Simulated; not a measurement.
CH₇BSi: geometry relaxation

- system: CH₇BSi
- method: B3LYP/6-31G*, RKS

The geometry comes from this level: PBE0-D4/def2-TZVP. Figures and captions count atoms from 1; the log counts them from 0 in places.

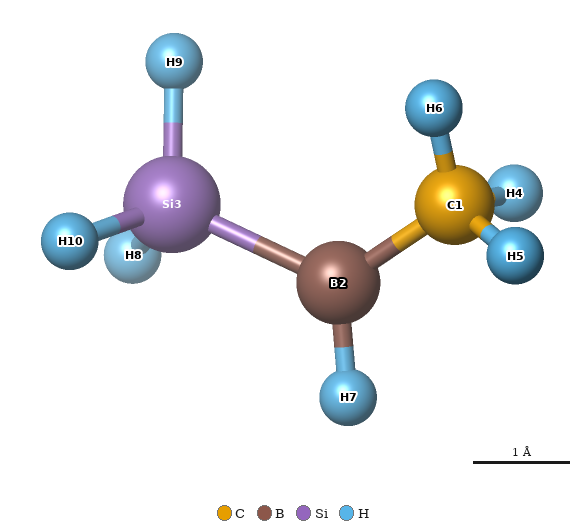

The input geometry (ball-and-stick view, seen at a tilt; atoms are numbered from 1 in the order of the input).

### The input
```yaml
crystal:
  periodic: [false, false, false]
  atoms:
    - symbol: C
      position_ang: [-1.087900, 0.975000, -0.576900]
    - symbol: B
      position_ang: [0.112000, 0.000300, -0.689900]
    - symbol: Si
      position_ang: [1.014100, -0.883100, 0.884800]
    - symbol: H
      position_ang: [-1.958400, 0.307500, -0.716200]
    - symbol: H
      position_ang: [-1.157900, 1.712200, -1.380000]
    - symbol: H
      position_ang: [-1.228600, 1.454100, 0.393400]
    - symbol: H
      position_ang: [0.516800, -0.288200, -1.783700]
    - symbol: H
      position_ang: [1.154200, -2.354100, 0.685500]
    - symbol: H
      position_ang: [0.324900, -0.654200, 2.186700]
    - symbol: H
      position_ang: [2.393700, -0.320800, 0.999300]
basis:
  gaussian: {orbitals: "6-31G*"}
hamiltonian: {xc: {name: B3LYP}}
relax: {f_tol: 0.002}
output: {orbitals: {seedname: orbitals}}
```

Launched with:
```bash
dft run run.yaml --threads 1 --pin off --max-ram 3480MiB --events-out events.jsonl --progress --plain --runs-dir runs
```

### The program's output
```
The last accepted step is kept in runs//last_step.txt (removed where the run ends without a failure and the disk answers)
Functional definition: B3LYP
  name "B3LYP"
  parameter a0 = 0.2
  parameter ax = 0.72
  parameter ac = 0.81
  exchange = (1 - a0 - ax)*slater_x + ax*b88_x + a0*exact_x
  correlation = (1 - ac)*vwn_rpa_c + ac*lyp_c
743 factors; integrals over basis functions are off by at most 7.6e-4 eV
mean field evaluation 1: about -9700.8323 eV, gradient 3.9e1 eV
mean field evaluation 2: about -9699.9152 eV, gradient 4.2e1 eV
mean field evaluation 4: about -9704.5998 eV, gradient 5.6e-1 eV
mean field evaluation 8: about -9704.5974 eV, gradient 8.8e-3 eV
mean field -9704.59737263 eV, -356.6373754319 hartree, gradient 4.2e-5 eV, S^2 0.000000; 0 other end points of the search recorded, 0 dependent functions left out
the calculation of the forces begins
reference -9704.59760066 eV, -356.6373838119 hartree; 16, 16 occupied and 47, 47 virtual orbitals, 743 factors
relax step   1: F+E_penalty+E_count = -9704.59737263 eV  Δ(F+E_penalty+E_count) = +0.000e0 eV  max|allowed force component| = 1.845e-1 eV/Å  Δτ_max = 0.0000 Å  (22 SCF iters, accepted)
these checks for a lower state are left out or cut short: starts, cluster_reference, orbital_swaps, neighbouring_geometries, increment
743 factors; integrals over basis functions are off by at most 7.7e-4 eV
mean field evaluation 16: about -9704.6014 eV, gradient 3.3e-2 eV
mean field -9704.60139383 eV, -356.6375232081 hartree, gradient 3.6e-5 eV, S^2 0.000000; 0 other end points of the search recorded, 0 dependent functions left out
[... from here on the field's lines of each further geometry are left out, up to the last ...]
relax step   2: F+E_penalty+E_count = -9704.60139383 eV  Δ(F+E_penalty+E_count) = -4.021e-3 eV  max|allowed force component| = 6.810e-2 eV/Å  Δτ_max = 0.0219 Å  (24 SCF iters, accepted)
relax step   3: F+E_penalty+E_count = -9704.60207661 eV  Δ(F+E_penalty+E_count) = -6.828e-4 eV  max|allowed force component| = 3.831e-2 eV/Å  Δτ_max = 0.0141 Å  (22 SCF iters, accepted)
relax step   4: F+E_penalty+E_count = -9704.60171186 eV  Δ(F+E_penalty+E_count) = +3.647e-4 eV  max|allowed force component| = 7.015e-2 eV/Å  Δτ_max = 0.0245 Å  (23 SCF iters, rejected (line search))
relax step   5: F+E_penalty+E_count = -9704.60232065 eV  Δ(F+E_penalty+E_count) = -2.440e-4 eV  max|allowed force component| = 1.115e-2 eV/Å  Δτ_max = 0.0118 Å  (21 SCF iters, accepted)
relax step   6: F+E_penalty+E_count = -9704.60240294 eV  Δ(F+E_penalty+E_count) = -8.229e-5 eV  max|allowed force component| = 1.833e-2 eV/Å  Δτ_max = 0.0143 Å  (21 SCF iters, accepted)
relax step   7: F+E_penalty+E_count = -9704.60245843 eV  Δ(F+E_penalty+E_count) = -5.549e-5 eV  max|allowed force component| = 1.172e-2 eV/Å  Δτ_max = 0.0155 Å  (21 SCF iters, accepted)
relax step   8: F+E_penalty+E_count = -9704.60248551 eV  Δ(F+E_penalty+E_count) = -2.708e-5 eV  max|allowed force component| = 4.674e-3 eV/Å  Δτ_max = 0.0147 Å  (20 SCF iters, accepted)
relax step   9: F+E_penalty+E_count = -9704.60248675 eV  Δ(F+E_penalty+E_count) = -1.245e-6 eV  max|allowed force component| = 2.280e-3 eV/Å  Δτ_max = 0.0017 Å  (18 SCF iters, accepted)
relax step  10: F+E_penalty+E_count = -9704.60248888 eV  Δ(F+E_penalty+E_count) = -2.123e-6 eV  max|allowed force component| = 4.647e-3 eV/Å  Δτ_max = 0.0031 Å  (17 SCF iters, accepted)
relax step  11: F+E_penalty+E_count = -9704.60248977 eV  Δ(F+E_penalty+E_count) = -8.941e-7 eV  max|allowed force component| = 5.350e-3 eV/Å  Δτ_max = 0.0016 Å  (17 SCF iters, accepted)
relax step  12: F+E_penalty+E_count = -9704.60249098 eV  Δ(F+E_penalty+E_count) = -1.207e-6 eV  max|allowed force component| = 2.053e-3 eV/Å  Δτ_max = 0.0032 Å  (16 SCF iters, accepted)
relax step  13: F+E_penalty+E_count = -9704.60249225 eV  Δ(F+E_penalty+E_count) = -1.269e-6 eV  max|allowed force component| = 9.755e-4 eV/Å  Δτ_max = 0.0021 Å  (18 SCF iters, accepted)
the calculation of the forces begins
reference -9704.60272144 eV, -356.6375719968 hartree; 16, 16 occupied and 47, 47 virtual orbitals, 743 factors
relax step  14: F+E_penalty+E_count = -9704.60249272 eV  Δ(F+E_penalty+E_count) = -4.754e-7 eV  max|allowed force component| = 7.440e-4 eV/Å  Δτ_max = 0.0022 Å  (18 SCF iters, accepted)
```

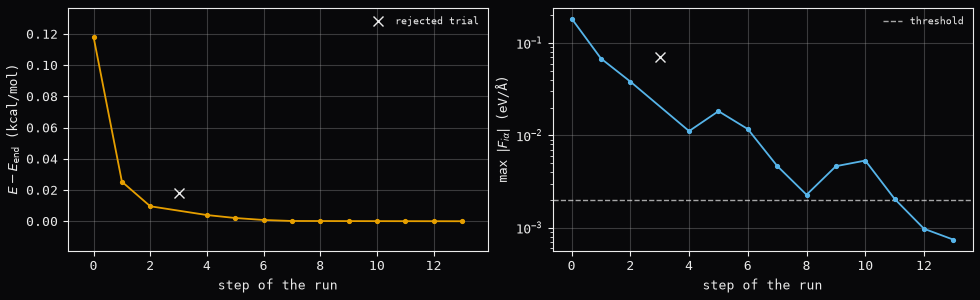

Progress of the relaxation, step by step (the first geometry is step 0 here and step 1 in the log).

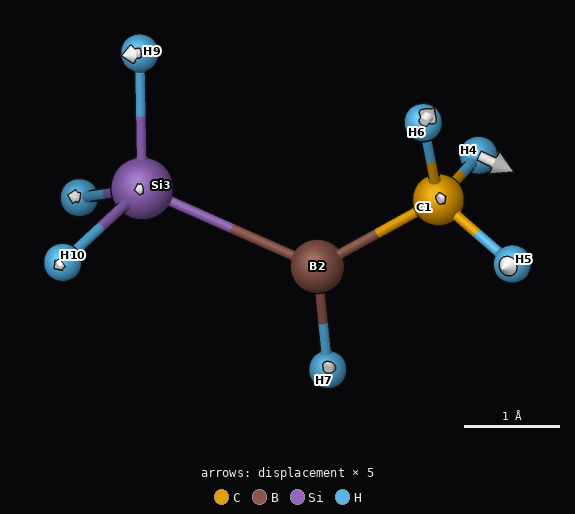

The starting structure with the displacements as white arrows, magnified 5 times (ball-and-stick view, seen at a tilt). The two geometries are laid on each other by the best rigid fit. The atom that moves furthest after the best rigid fit is H4 (0.085 Å). By element the largest moves are H 0.085 Å, C 0.021 Å, Si 0.019 Å, B 0.015 Å. Among the contacts that change: C1–B2 1.550 → 1.563 Å, B2–Si3 2.018 → 2.030 Å, C1–H5 1.092 → 1.097 Å. The energy falls by 0.12 kcal/mol in 13 geometry steps. The largest force component goes from 0.18 to 0.00074 eV/Å. The line search rejected the trial step at point 3 (counted from 0) and went back. (Atoms are counted from 1 in the order of the input.)

```
743 factors; integrals over basis functions are off by at most 7.7e-4 eV
mean field -9704.60249272 eV, -356.6375635917 hartree, gradient 2.6e-5 eV, S^2 0.000000; 1 other end points of the search recorded, 0 dependent functions left out
the calculation of the forces begins
reference -9704.60272144 eV, -356.6375719968 hartree; 16, 16 occupied and 47, 47 virtual orbitals, 743 factors
Total energy: -9704.60272144 eV, -356.6375719968 hartree
Atom 0 at    -1.108377     0.973153    -0.581764 Å, force     0.000540    -0.000312     0.000370 eV/Å
Atom 1 at     0.101711    -0.010059    -0.685573 Å, force     0.000024     0.000193     0.000320 eV/Å
Atom 2 at     1.031269    -0.885716     0.892647 Å, force     0.000333     0.000061    -0.000744 eV/Å
Atom 3 at    -1.995501     0.342210    -0.784466 Å, force     0.000118     0.000033    -0.000190 eV/Å
Atom 4 at    -1.120707     1.743635    -1.362493 Å, force    -0.000210     0.000046    -0.000146 eV/Å
Atom 5 at    -1.274751     1.435137     0.396673 Å, force    -0.000051    -0.000029    -0.000256 eV/Å
Atom 6 at     0.496428    -0.303202    -1.781440 Å, force    -0.000248     0.000048     0.000521 eV/Å
Atom 7 at     1.172791    -2.360005     0.705663 Å, force     0.000075     0.000206     0.000115 eV/Å
Atom 8 at     0.363866    -0.655749     2.207281 Å, force     0.000090     0.000063    -0.000007 eV/Å
Atom 9 at     2.416171    -0.330705     0.996472 Å, force    -0.000672    -0.000309     0.000018 eV/Å
Dipole moment:    -0.202488     0.132373    -0.120328 e Å
```

### Trajectory as extended XYZ (Å, eV, eV/Å), 14 frames, from step=1 to step=14
```
10
Properties=species:S:1:pos:R:3:forces:R:3 step=1 energy=-9704.59737
C    -1.0879    0.9750   -0.5769   -0.1154   0.0199  -0.0157
B     0.1120    0.0003   -0.6899    0.1845  -0.0901  -0.1174
Si    1.0141   -0.8831    0.8848    0.0285  -0.0323   0.0324
H    -1.9584    0.3075   -0.7162   -0.1044  -0.0367  -0.0072
H    -1.1579    1.7122   -1.3800   -0.0070   0.1060  -0.0711
H    -1.2286    1.4541    0.3934   -0.0273   0.0820   0.0905
H     0.5168   -0.2882   -1.7837   -0.0166   0.0035  -0.0016
H     1.1542   -2.3541    0.6855    0.0197  -0.0316   0.0245
H     0.3249   -0.6542    2.1867    0.0083  -0.0109   0.0376
H     2.3937   -0.3208    0.9993    0.0296  -0.0098   0.0281
10
Properties=species:S:1:pos:R:3:forces:R:3 step=2 energy=-9704.60139
C    -1.0973    0.9799   -0.5836   -0.0681  -0.0012   0.0193
B     0.1118    0.0042   -0.6911    0.0650  -0.0636  -0.0604
Si    1.0208   -0.8880    0.8857    0.0322  -0.0050   0.0563
H    -1.9725    0.3153   -0.7249   -0.0243   0.0035  -0.0040
H    -1.1625    1.7206   -1.3873    0.0096   0.0288  -0.0255
H    -1.2418    1.4653    0.3860   -0.0054   0.0268   0.0276
H     0.5113   -0.2869   -1.7860    0.0015   0.0077   0.0040
H     1.1682   -2.3611    0.6974   -0.0077  -0.0052  -0.0174
H     0.3410   -0.6665    2.1951   -0.0091   0.0026   0.0053
H     2.4040   -0.3341    1.0118    0.0062   0.0056  -0.0052
10
Properties=species:S:1:pos:R:3:forces:R:3 step=3 energy=-9704.60208
C    -1.1011    0.9784   -0.5841   -0.0383  -0.0313   0.0053
B     0.1090   -0.0030   -0.6926    0.0319   0.0323   0.0057
Si    1.0248   -0.8878    0.8894    0.0027  -0.0075   0.0064
H    -1.9826    0.3222   -0.7318    0.0041   0.0240  -0.0022
H    -1.1561    1.7246   -1.3856    0.0091  -0.0067  -0.0007
H    -1.2458    1.4641    0.3867    0.0086  -0.0053  -0.0047
H     0.5115   -0.2889   -1.7876   -0.0083  -0.0082   0.0048
H     1.1703   -2.3608    0.6959   -0.0010  -0.0001  -0.0005
H     0.3443   -0.6670    2.1993   -0.0012   0.0009  -0.0067
H     2.4085   -0.3331    1.0134   -0.0076   0.0019  -0.0073
10
Properties=species:S:1:pos:R:3:forces:R:3 step=4 energy=-9704.60171 accepted=F
C    -1.1074    0.9714   -0.5829    0.0214  -0.0084   0.0269
B     0.1063   -0.0052   -0.6916    0.0064  -0.0531   0.0306
Si    1.0261   -0.8884    0.8891    0.0107   0.0134   0.0015
H    -2.0012    0.3369   -0.7381    0.0125  -0.0095  -0.0015
H    -1.1378    1.7178   -1.3825   -0.0322   0.0702  -0.0440
H    -1.2427    1.4597    0.3875   -0.0178   0.0029   0.0079
H     0.5097   -0.2871   -1.7862    0.0062  -0.0102  -0.0156
H     1.1781   -2.3607    0.6980   -0.0032  -0.0053  -0.0066
H     0.3447   -0.6683    2.1982   -0.0024  -0.0001   0.0019
H     2.4072   -0.3274    1.0114   -0.0017   0.0002  -0.0011
10
Properties=species:S:1:pos:R:3:forces:R:3 step=5 energy=-9704.60232
C    -1.1038    0.9758   -0.5836    0.0000  -0.0063   0.0046
B     0.1095   -0.0034   -0.6911   -0.0112  -0.0045   0.0074
Si    1.0266   -0.8880    0.8902   -0.0005   0.0080  -0.0048
H    -1.9899    0.3289   -0.7384    0.0091   0.0057  -0.0037
H    -1.1482    1.7255   -1.3827   -0.0002  -0.0001   0.0009
H    -1.2476    1.4600    0.3880    0.0008  -0.0019  -0.0038
H     0.5096   -0.2924   -1.7859    0.0007   0.0010  -0.0009
H     1.1727   -2.3609    0.6962    0.0002   0.0016   0.0002
H     0.3450   -0.6666    2.1993    0.0029  -0.0011  -0.0014
H     2.4091   -0.3302    1.0110   -0.0019  -0.0024   0.0014
10
Properties=species:S:1:pos:R:3:forces:R:3 step=6 energy=-9704.60240
C    -1.1043    0.9756   -0.5827   -0.0010   0.0026   0.0006
B     0.1059   -0.0070   -0.6896   -0.0083   0.0069   0.0183
Si    1.0279   -0.8870    0.8904    0.0026  -0.0009   0.0069
H    -1.9916    0.3346   -0.7514    0.0002   0.0010  -0.0012
H    -1.1383    1.7307   -1.3773    0.0001   0.0009   0.0007
H    -1.2537    1.4546    0.3906    0.0013  -0.0046  -0.0040
H     0.5018   -0.2994   -1.7843    0.0052  -0.0041  -0.0176
H     1.1770   -2.3596    0.6971    0.0004  -0.0025   0.0005
H     0.3485   -0.6667    2.2008    0.0015   0.0001  -0.0020
H     2.4096   -0.3271    1.0094   -0.0022   0.0006  -0.0021
10
Properties=species:S:1:pos:R:3:forces:R:3 step=7 energy=-9704.60246
C    -1.1052    0.9752   -0.5821   -0.0027   0.0054  -0.0022
B     0.1026   -0.0105   -0.6879   -0.0046   0.0062   0.0087
Si    1.0293   -0.8868    0.8911    0.0009  -0.0032   0.0064
H    -1.9943    0.3409   -0.7653    0.0012   0.0010   0.0005
H    -1.1281    1.7368   -1.3713    0.0005  -0.0027   0.0042
H    -1.2602    1.4479    0.3933   -0.0003  -0.0028  -0.0032
H     0.4950   -0.3057   -1.7834    0.0044  -0.0034  -0.0117
H     1.1811   -2.3593    0.6995    0.0006  -0.0022   0.0007
H     0.3526   -0.6661    2.2028    0.0009   0.0005  -0.0011
H     2.4101   -0.3237    1.0062   -0.0009   0.0012  -0.0023
10
Properties=species:S:1:pos:R:3:forces:R:3 step=8 energy=-9704.60249
C    -1.1061    0.9749   -0.5815   -0.0047   0.0022  -0.0044
B     0.0995   -0.0136   -0.6865    0.0002   0.0020   0.0011
Si    1.0299   -0.8873    0.8920    0.0003  -0.0010   0.0013
H    -1.9965    0.3465   -0.7787    0.0033   0.0022   0.0012
H    -1.1185    1.7428   -1.3649    0.0001  -0.0032   0.0044
H    -1.2672    1.4407    0.3961    0.0000  -0.0011  -0.0019
H     0.4906   -0.3103   -1.7826    0.0000  -0.0008  -0.0018
H     1.1844   -2.3600    0.7033   -0.0003  -0.0004   0.0005
H     0.3572   -0.6643    2.2052    0.0000  -0.0002  -0.0004
H     2.4097   -0.3207    1.0007    0.0010   0.0002   0.0000
10
Properties=species:S:1:pos:R:3:forces:R:3 step=9 energy=-9704.60249
C    -1.1063    0.9750   -0.5816    0.0005  -0.0010   0.0022
B     0.0995   -0.0133   -0.6863   -0.0006  -0.0015  -0.0023
Si    1.0303   -0.8871    0.8920    0.0001  -0.0004   0.0022
H    -1.9962    0.3468   -0.7804   -0.0012  -0.0011  -0.0006
H    -1.1181    1.7437   -1.3640    0.0006   0.0011  -0.0016
H    -1.2685    1.4397    0.3962    0.0001   0.0009   0.0009
H     0.4898   -0.3108   -1.7826    0.0004   0.0011   0.0006
H     1.1840   -2.3600    0.7040   -0.0002   0.0001  -0.0011
H     0.3579   -0.6639    2.2053    0.0000   0.0008   0.0000
H     2.4104   -0.3212    1.0005    0.0002   0.0001  -0.0003
10
Properties=species:S:1:pos:R:3:forces:R:3 step=10 energy=-9704.60249
C    -1.1069    0.9744   -0.5816   -0.0030   0.0041   0.0002
B     0.0999   -0.0124   -0.6861    0.0046  -0.0043   0.0025
Si    1.0306   -0.8868    0.8924   -0.0014   0.0008  -0.0028
H    -1.9962    0.3456   -0.7814   -0.0003  -0.0001  -0.0003
H    -1.1185    1.7434   -1.3638   -0.0006  -0.0002   0.0001
H    -1.2702    1.4388    0.3962    0.0003  -0.0008  -0.0003
H     0.4916   -0.3087   -1.7822    0.0000   0.0003   0.0003
H     1.1810   -2.3599    0.7040    0.0000   0.0001   0.0003
H     0.3596   -0.6619    2.2061    0.0001   0.0003  -0.0002
H     2.4120   -0.3237    0.9994    0.0001  -0.0001   0.0001
10
Properties=species:S:1:pos:R:3:forces:R:3 step=11 energy=-9704.60249
C    -1.1071    0.9742   -0.5817   -0.0018   0.0012   0.0008
B     0.1001   -0.0122   -0.6861    0.0053  -0.0010   0.0006
Si    1.0307   -0.8868    0.8923   -0.0017   0.0009  -0.0015
H    -1.9962    0.3451   -0.7816   -0.0008  -0.0003  -0.0003
H    -1.1191    1.7434   -1.3637   -0.0001   0.0002  -0.0005
H    -1.2707    1.4383    0.3962    0.0001  -0.0004   0.0002
H     0.4926   -0.3075   -1.7822   -0.0009  -0.0004   0.0006
H     1.1799   -2.3601    0.7045   -0.0001   0.0002   0.0002
H     0.3601   -0.6608    2.2061    0.0002  -0.0003   0.0002
H     2.4125   -0.3248    0.9990   -0.0002  -0.0001  -0.0003
10
Properties=species:S:1:pos:R:3:forces:R:3 step=12 energy=-9704.60249
C    -1.1076    0.9737   -0.5817    0.0002   0.0003  -0.0011
B     0.1012   -0.0111   -0.6859   -0.0014  -0.0008  -0.0004
Si    1.0306   -0.8865    0.8924    0.0012   0.0021  -0.0004
H    -1.9958    0.3435   -0.7820    0.0012   0.0002   0.0003
H    -1.1204    1.7432   -1.3635    0.0000  -0.0005   0.0011
H    -1.2719    1.4372    0.3964   -0.0003  -0.0001  -0.0003
H     0.4948   -0.3052   -1.7819   -0.0001   0.0001   0.0004
H     1.1768   -2.3603    0.7050   -0.0007   0.0003   0.0002
H     0.3614   -0.6584    2.2064   -0.0001  -0.0010   0.0000
H     2.4138   -0.3274    0.9978    0.0000  -0.0004   0.0002
10
Properties=species:S:1:pos:R:3:forces:R:3 step=13 energy=-9704.60249
C    -1.1080    0.9734   -0.5817    0.0006  -0.0008  -0.0002
B     0.1014   -0.0107   -0.6858   -0.0009   0.0008   0.0000
Si    1.0309   -0.8860    0.8925    0.0010   0.0001  -0.0008
H    -1.9957    0.3429   -0.7833    0.0004   0.0001   0.0000
H    -1.1204    1.7435   -1.3629    0.0000   0.0000   0.0001
H    -1.2733    1.4361    0.3966   -0.0002   0.0001  -0.0002
H     0.4956   -0.3043   -1.7818   -0.0003  -0.0001   0.0009
H     1.1748   -2.3601    0.7054   -0.0001   0.0001   0.0001
H     0.3626   -0.6572    2.2069    0.0000   0.0000  -0.0002
H     2.4150   -0.3290    0.9971   -0.0005  -0.0003   0.0002
10
Properties=species:S:1:pos:R:3:forces:R:3 step=14 energy=-9704.60249
C    -1.1084    0.9732   -0.5818    0.0005  -0.0003   0.0004
B     0.1017   -0.0101   -0.6856    0.0000   0.0002   0.0003
Si    1.0313   -0.8857    0.8926    0.0003   0.0001  -0.0007
H    -1.9955    0.3422   -0.7845    0.0001   0.0000  -0.0002
H    -1.1207    1.7436   -1.3625   -0.0002   0.0000  -0.0001
H    -1.2748    1.4351    0.3967   -0.0001   0.0000  -0.0003
H     0.4964   -0.3032   -1.7814   -0.0002   0.0000   0.0005
H     1.1728   -2.3600    0.7057    0.0001   0.0002   0.0001
H     0.3639   -0.6557    2.2073    0.0001   0.0001   0.0000
H     2.4162   -0.3307    0.9965   -0.0007  -0.0003   0.0000
```

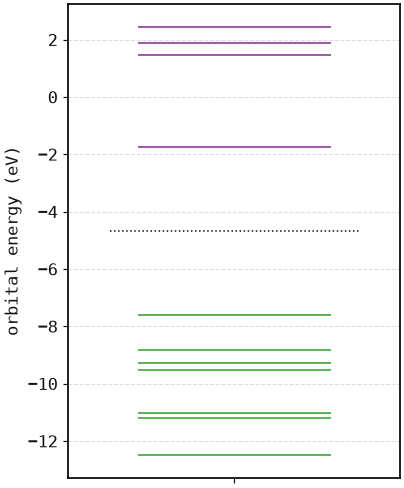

Orbital energies near the frontier; the dotted line parts filled from empty levels, and levels within 0.02 eV of each other stand side by side. Highest filled −7.60 eV, lowest empty −1.75 eV, 5.85 eV apart.

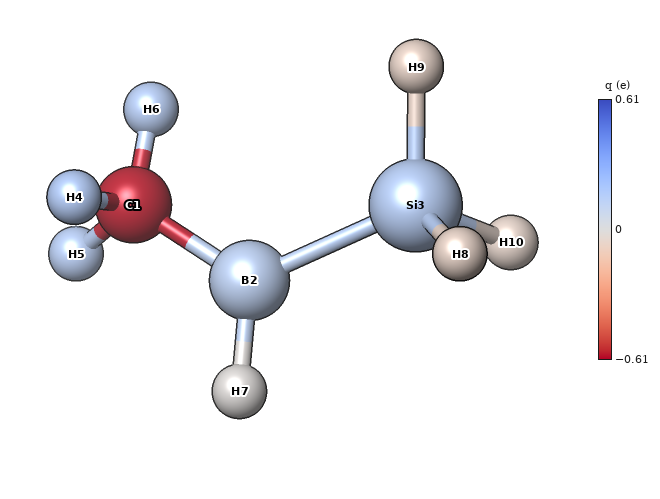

Mulliken charges, as the colour of each atom (ball-and-stick view, seen at an oblique angle; atoms are numbered from 1 in the order of the input; Mulliken charges depend strongly on the basis). By element: C −0.58, B +0.13, Si +0.15 and H −0.07 to +0.17 e.

### Summary

| quantity | value |
| --- | --- |
| outcome | converged |
| total energy | −356.637572 hartree |
| basis functions | 63 |
| largest force | 0.001 eV/Å |
| SCF solution under orbital rotations | stable |
| HOMO | −7.60 eV |
| LUMO | −1.75 eV |
| dipole moment | 1.30 D |
| hardware | 1 thread of Arm Neoverse V2, 24 GiB of memory available, shared host |
| wall time | 29 s |
| peak memory | 0.14 GiB |
